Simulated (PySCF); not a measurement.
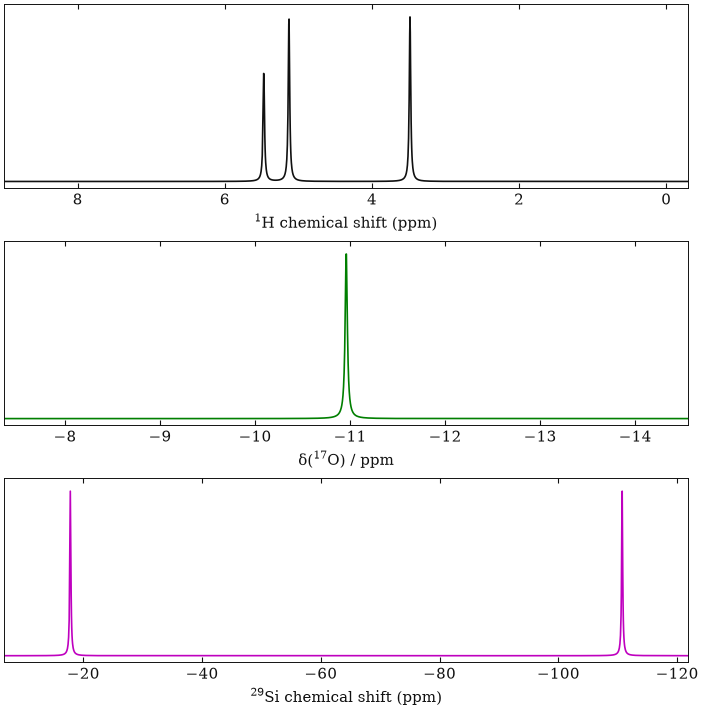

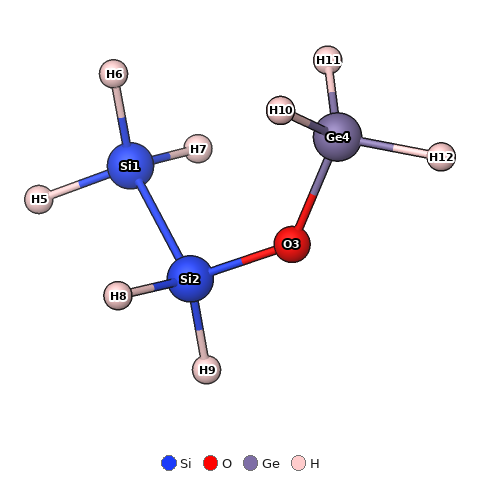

Spectrum and numbered structure of GeSi₂H₈O, SMILES [SiH3][SiH2][O][GeH3], singlet. GIAO shifts, PBE0/pcSseg-1 (IEF-PCM cyclohexane), PySCF, at a PBE0-D3(BJ)/def2-SVP geometry (no frequency check), against TMS for ¹H, H₂O for ¹⁷O and TMS for ²⁹Si computed at the same level (¹⁷O: a single water molecule, while the usual scale starts at liquid water and gives values some tens of ppm lower). fully decoupled, line heights follow the number of nuclei, widths are arbitrary (no quadrupolar broadening); values of one conformer, averaged over methyl-type rotors and exact or near symmetry; other conformers aren't averaged in.

Question: Which atoms give which ¹H line?

Answer:
| δ (ppm) | nuclei | atoms |
| --- | --- | --- |
| 5.47 | 2 | H8, H9 |
| 5.13 | 3 | H10, H11, H12 |
| 3.48 | 3 | H5, H6, H7 |

Question: Where does the ¹⁷O line lie?

Answer: At −11.0 ppm (O3).

Question: Assign the ²⁹Si signals to the numbered atoms.

Answer:
| δ (ppm) | nuclei | atoms |
| --- | --- | --- |
| −17.8 | 1 | Si2 |
| −110.7 | 1 | Si1 |

Known limits of this run: relativity, spin-orbit coupling included, is left out, which matters for Ge nuclei and their neighbours.

Run time: the PBE0/pcSseg-1 NMR shielding run behind this (12 atoms in its input) needed 29 s (wall time) on one thread of Arm Neoverse N1, with a peak memory of 0.79 GiB. The host was shared with other jobs, which can slow a run.
